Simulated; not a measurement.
## Electronic structure of C2H7Al···CH4 in real space

The calculation's input:

```
crystal:
  periodic: [false, false, false]
  atoms:
    - {symbol: Al, position_ang: [-0.365911, -0.487640, -0.824913]}
    - {symbol: C, position_ang: [0.387320, 1.933748, 0.650311]}
    - {symbol: C, position_ang: [-1.709336, -0.995351, 0.504633]}
    - {symbol: C, position_ang: [1.460078, -1.190042, -0.775866]}
    - {symbol: H, position_ang: [-0.026085, 1.881801, -0.363166]}
    - {symbol: H, position_ang: [-0.833071, 0.342343, -2.106692]}
    - {symbol: H, position_ang: [-0.284425, 2.535670, 1.260216]}
    - {symbol: H, position_ang: [0.490334, 0.949960, 1.113535]}
    - {symbol: H, position_ang: [1.371238, 2.396438, 0.593517]}
    - {symbol: H, position_ang: [-2.414851, -0.183515, 0.704863]}
    - {symbol: H, position_ang: [-1.271550, -1.308193, 1.456727]}
    - {symbol: H, position_ang: [-2.304053, -1.838534, 0.133715]}
    - {symbol: H, position_ang: [2.187310, -0.468520, -1.159791]}
    - {symbol: H, position_ang: [1.537493, -2.078121, -1.414266]}
    - {symbol: H, position_ang: [1.775508, -1.490046, 0.227376]}
basis:
  gaussian: {orbitals: def2-TZVPP}
hamiltonian: {xc: pbe0, dispersion: d4}
output: {orbitals: {seedname: orbitals}}
```

Command:

```sh
dft run in.yaml --threads 8 --pin off --events-out ev --progress --plain --max-ram 19148MiB
```

The product side of a reaction path; geometry: PBE0-D4/def2-TZVP.

Method: RKS PBE0-D4/def2-TZVPP.

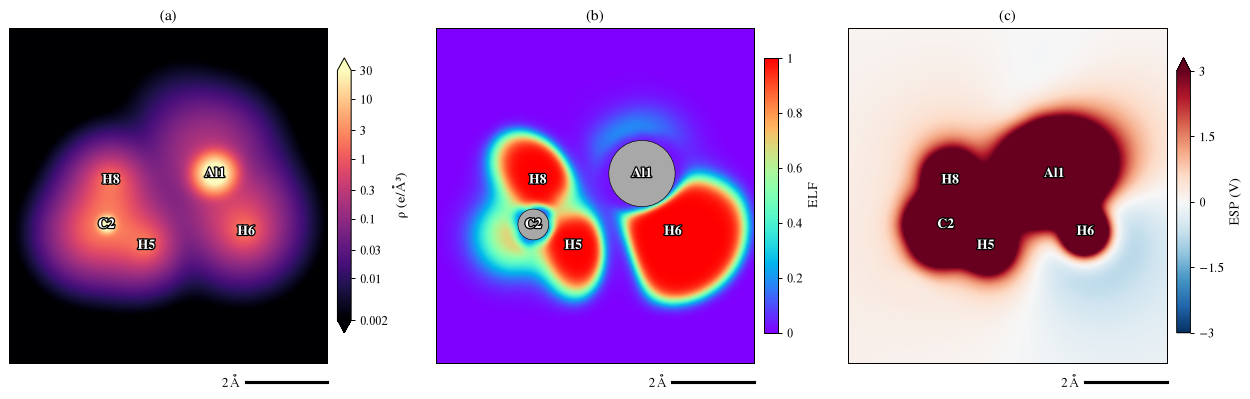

Figure 1. (a) electron density; (b) ELF; (c) molecular electrostatic potential on the plane of atoms H5, C2 and H8. Grey discs cover the atomic cores in the ELF map.

### Read the bonding off the picture.

The section cuts through Al, C and H sites. Al1···H5 (2.44 Å): the density falls to about 0.08 e/Å³ on the way; the ELF climbs to about 1 towards the hydrogen. C–H (1.10 Å): ρ is about 2 e/Å³ halfway; the ELF climbs to about 1 towards the hydrogen: a covalent bond by its length. Al–H (1.60 Å): ρ at the midpoint is about 0.54 e/Å³; the ELF climbs to about 1 towards the hydrogen. Outside the dense part of the complex the potential is most negative (−0.8 V) near H6.

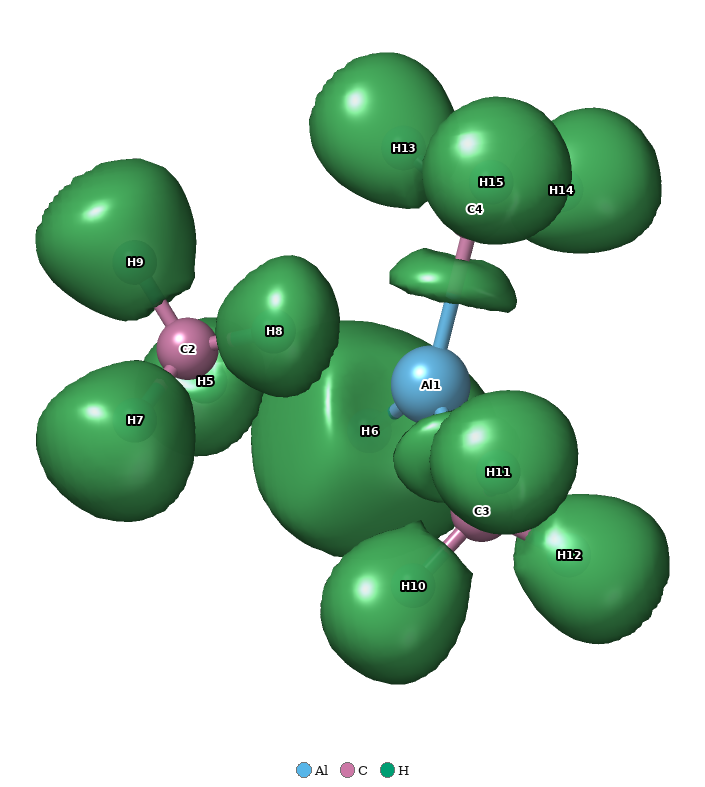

Figure 2. Isosurface of the ELF at 0.85 (green), seen at a tilt. Only the valence region is drawn (cores and ρ < 0.01 e/Å³ removed).

### Describe the localisation domains.

The surface consists of two regions between bonded Al–C atoms (shared pairs) and eleven regions around hydrogen nuclei.


 C–Al (1.96 Å): the ELF peaks at about 0.95 between the atoms (a shared but strongly polarised pair).

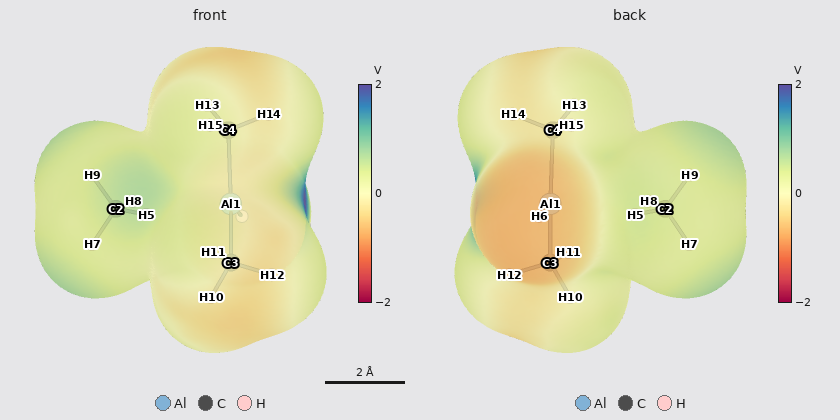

Figure 3. The electrostatic potential painted on the density surface at 0.001 e/bohr³, seen from the front and from behind; the colour scale runs from red (negative) to blue (positive).

### Where is the surface potential most negative and most positive?

The most negative region (about −0.7 V) lies over H6, the most positive (about +1.8 V) over Al1.

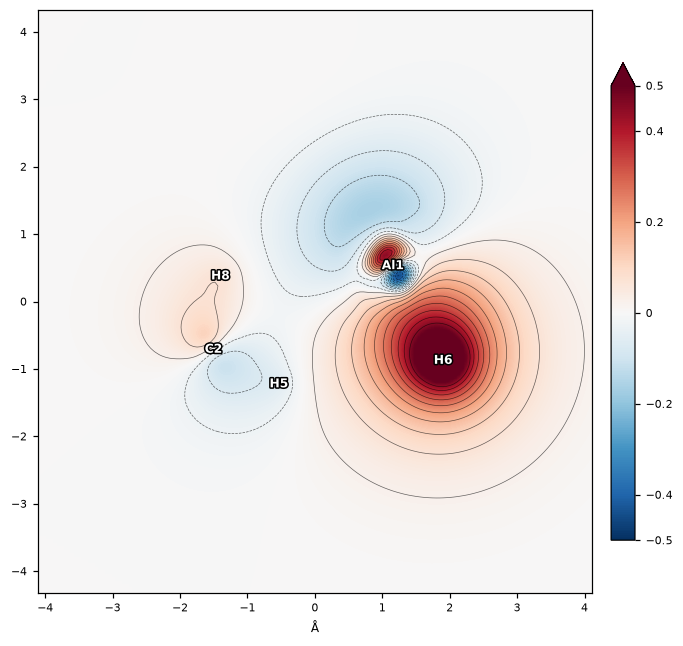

Figure 4. The HOMO−1 on the plane of atoms H5, C2 and H8 (values in Å⁻³ᐟ²; the overall sign is arbitrary).

### Where does this orbital lie, and at what energy?

By Hirshfeld shares it lies mainly on H6 (about 35 %), Al1 (about 30 %), C4 (about 15 %) and C3 (about 15 %). Its energy is −7.72 eV.

Timing: the PBE0-D4/def2-TZVPP run behind this (15 atoms in its input) took 1.5 s (wall time) on 8 threads of Arm Neoverse V2. The host was shared, and the program was a development build.
